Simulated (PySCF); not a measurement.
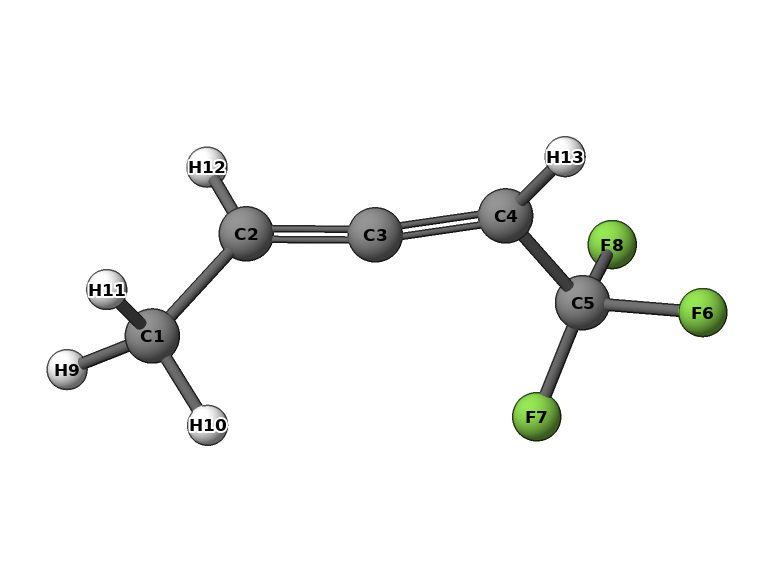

The questions are on isotropic NMR shieldings of the H atoms. Geometry: a frame of a GFN2-xTB molecular-dynamics simulation, not a minimum. Level of theory: GIAO PBE0/pcSseg-1 NMR shielding, non-relativistic, gas phase (PySCF 2.14.0).

List the isotropic NMR shieldings of the H atoms.

```json
{"atom": "H9", "σ (ppm)": "29.17"}
{"atom": "H10", "σ (ppm)": "29.49"}
{"atom": "H11", "σ (ppm)": "30.03"}
{"atom": "H12", "σ (ppm)": "25.68"}
{"atom": "H13", "σ (ppm)": "25.58"}
```

The PBE0/pcSseg-1 NMR shielding run behind this (13 atoms in its input) took 7.6 s of wall time on one thread of AMD EPYC 9R45, with a peak memory of 0.77 GiB. The host was shared, so the time is rough.
